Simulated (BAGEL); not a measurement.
# C3HF2 (SMILES C#C[C](F)F) at ROHF/6-31G(d) (density fitting with qzvpp-jkfit, spherical functions)

What is the vertical doublet–quartet gap of C3HF2 at ROHF/6-31G* (density fitting with qzvpp-jkfit, spherical functions)? 

The results are computed with BAGEL 1.2.2.

6 further runs of the same task are left out: 6 that didn't finish.

## Step 1: The system as given

C3HF2: 6 atoms, total charge 0, spin state doublet. As SMILES, `C#C[C](F)F`. The coordinates come from a GFN2-xTB relaxation.

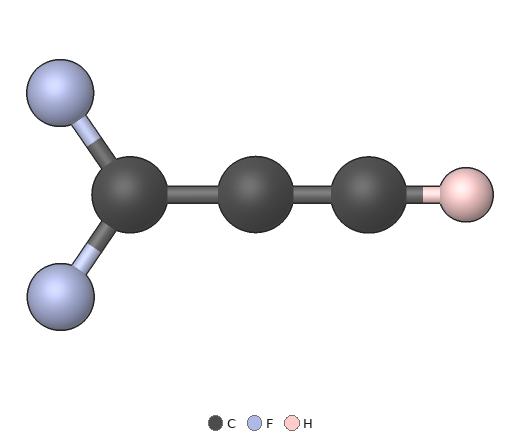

The structure, seen from a chosen angle (carbon dark grey, fluorine light blue, hydrogen pink).

## Step 2: The energy at ROHF/6-31G(d) (density fitting with qzvpp-jkfit, spherical functions)

input.json reads:

```json
{ "bagel" : [

{
  "title" : "molecule",
  "basis" : "6-31gs.json",
  "df_basis" : "qzvpp-jkfit",
  "angstrom" : true,
  "geometry" : [
    { "atom" : "C", "xyz" : [      -0.787000,       0.985710,       0.923950 ] },
    { "atom" : "C", "xyz" : [      -0.177700,       0.215580,       0.203790 ] },
    { "atom" : "C", "xyz" : [       0.508240,      -0.635170,      -0.594600 ] },
    { "atom" : "F", "xyz" : [       0.221530,      -1.925470,      -0.736420 ] },
    { "atom" : "F", "xyz" : [       1.551460,      -0.285480,      -1.340610 ] },
    { "atom" : "H", "xyz" : [      -1.316520,       1.644840,       1.543900 ] }
  ]
},

{
  "title" : "rohf",
  "nopen" : 1
},

{
  "title" : "print",
  "file" : "orbitals.molden",
  "orbitals" : true
}

]}
```

The basis set 6-31G* is read from a file made from the Basis Set Exchange's data (not shown).

The run is started by

```bash
$ BAGEL_NUM_THREADS=1 BAGEL input.json > input.out
```

Standard output:

```text
* using 1 threads per process

  ===============================================================
  ===============================================================

  *** Geometry ***

  { "atom" : "C", "xyz" : [     -1.487214,      1.862722,      1.746012 ] },
  { "atom" : "C", "xyz" : [     -0.335804,      0.407387,      0.385107 ] },
  { "atom" : "C", "xyz" : [      0.960434,     -1.200297,     -1.123631 ] },
  { "atom" : "F", "xyz" : [      0.418631,     -3.638611,     -1.391632 ] },
  { "atom" : "F", "xyz" : [      2.931834,     -0.539479,     -2.533386 ] },
  { "atom" : "H", "xyz" : [     -2.487862,      3.108297,      2.917548 ] },

  Number of auxiliary basis functions:      397

  Since a DF basis is specified, we compute 2- and 3-index integrals:
    o Being stored without compression. Storage requirement is 0.016 GB

  Number of basis functions:       72
  Number of electrons      :       37

    * METHOD: MOLECULE                             0.14

  *** Open-shell HF ***

  === Nuclear Repulsion ===
   147.4936716753

      * DIIS with orbital gradients will be used.

  === ROHF iteration (6-31gs.json) ===
      0       -312.72742985          0.04605805           0.07
      1       -312.84396578          0.03114691           0.07
      2       -312.87836928          0.02141377           0.07
      3       -312.91303153          0.00272205           0.07
      4       -312.91387395          0.00111061           0.07
      5       -312.91456337          0.00075033           0.07
      6       -312.91507068          0.00055695           0.07
      7       -312.91542155          0.00035368           0.07
      8       -312.91551093          0.00009980           0.07
      9       -312.91595244          0.00005168           0.07
     10       -312.91591024          0.00003300           0.07
     11       -312.91588727          0.00001334           0.07
     12       -312.91589936          0.00000483           0.07
     13       -312.91590595          0.00000293           0.07
     14       -312.91590671          0.00000090           0.07
     15       -312.91590573          0.00000022           0.07
     16       -312.91590520          0.00000010           0.07
     17       -312.91590522          0.00000005           0.07
     18       -312.91590524          0.00000002           0.07
     19       -312.91590526          0.00000001           0.07
     20       -312.91590526          0.00000001           0.07
    * SCF iteration converged.

    * S^2 (ROHF) is 0.7500

    * Permanent dipole moment:
           (    0.403015,    -0.502594,    -0.471526) a.u.

    * METHOD: ROHF                                 1.50

    * METHOD: PRINT                                0.01

  ===============================================================
```

Run time: 1.8 s. Hardware: 1 thread of Arm Neoverse V1, shared host.

## Step 3: The quartet

calc.json reads:

```json
{ "bagel" : [

{
  "title" : "molecule",
  "basis" : "6-31gs.json",
  "df_basis" : "qzvpp-jkfit",
  "angstrom" : true,
  "geometry" : [
    { "atom" : "C", "xyz" : [      -0.787000,       0.985710,       0.923950 ] },
    { "atom" : "C", "xyz" : [      -0.177700,       0.215580,       0.203790 ] },
    { "atom" : "C", "xyz" : [       0.508240,      -0.635170,      -0.594600 ] },
    { "atom" : "F", "xyz" : [       0.221530,      -1.925470,      -0.736420 ] },
    { "atom" : "F", "xyz" : [       1.551460,      -0.285480,      -1.340610 ] },
    { "atom" : "H", "xyz" : [      -1.316520,       1.644840,       1.543900 ] }
  ]
},

{ "title" : "rohf", "nopen" : 3 },

{ "title" : "print", "file" : "orbitals.molden", "orbitals" : true }

]}
```

The basis set 6-31G* is read from a file made from the Basis Set Exchange's data (not shown).

The run is started by

```bash
$ BAGEL_NUM_THREADS=1 BAGEL calc.json > calc.out
```

Standard output:

```text
* using 1 threads per process

  ===============================================================
  ===============================================================

  *** Geometry ***

  { "atom" : "C", "xyz" : [     -1.487214,      1.862722,      1.746012 ] },
  { "atom" : "C", "xyz" : [     -0.335804,      0.407387,      0.385107 ] },
  { "atom" : "C", "xyz" : [      0.960434,     -1.200297,     -1.123631 ] },
  { "atom" : "F", "xyz" : [      0.418631,     -3.638611,     -1.391632 ] },
  { "atom" : "F", "xyz" : [      2.931834,     -0.539479,     -2.533386 ] },
  { "atom" : "H", "xyz" : [     -2.487862,      3.108297,      2.917548 ] },

  Number of auxiliary basis functions:      397

  Since a DF basis is specified, we compute 2- and 3-index integrals:
    o Being stored without compression. Storage requirement is 0.016 GB

  Number of basis functions:       72
  Number of electrons      :       37

    * METHOD: MOLECULE                             0.14

  *** Open-shell HF ***

  === Nuclear Repulsion ===
   147.4936716753

      * DIIS with orbital gradients will be used.

  === ROHF iteration (6-31gs.json) ===
      0       -312.57694400          0.04207089           0.07
      1       -312.69038798          0.02673208           0.07
      2       -312.72532560          0.01689490           0.07
      3       -312.74883932          0.00138885           0.07
      4       -312.74975567          0.00066779           0.07
      5       -312.75018936          0.00056706           0.07
      6       -312.75051503          0.00036807           0.07
      7       -312.75073124          0.00020591           0.07
      8       -312.75086470          0.00006183           0.07
      9       -312.75097121          0.00001603           0.07
     10       -312.75100267          0.00000799           0.07
     11       -312.75099607          0.00000314           0.07
     12       -312.75099991          0.00000133           0.07
     13       -312.75099898          0.00000040           0.07
     14       -312.75099935          0.00000018           0.07
     15       -312.75099944          0.00000009           0.07
     16       -312.75099948          0.00000007           0.07
     17       -312.75099951          0.00000006           0.07
     18       -312.75099951          0.00000005           0.07
     19       -312.75099951          0.00000004           0.07
     20       -312.75099951          0.00000003           0.07
     21       -312.75099951          0.00000002           0.07
     22       -312.75099950          0.00000001           0.07
     23       -312.75099950          0.00000001           0.07
    * SCF iteration converged.

    * S^2 (ROHF) is 3.7500

    * Permanent dipole moment:
           (    0.400200,    -0.496151,    -0.467057) a.u.

    * METHOD: ROHF                                 1.77

    * METHOD: PRINT                                0.01

  ===============================================================
```

Run time: 2 s. Hardware: 1 thread of Arm Neoverse V1, shared host.

## Step 4: What came out

At ROHF/6-31G* (density fitting with qzvpp-jkfit, spherical functions):

```
                                        quantity          value
                           doublet: total energy  -312.91591 Eh
                          doublet: dipole moment         2.03 D
                                   doublet: ⟨S²⟩          0.750
                           quartet: total energy  -312.75100 Eh
                          quartet: dipole moment         2.01 D
                                   quartet: ⟨S²⟩          3.750
vertical energy of the quartet above the doublet       4.487 eV
```

At this shape the quartet lies 4.49 eV (103 kcal/mol) above the doublet.
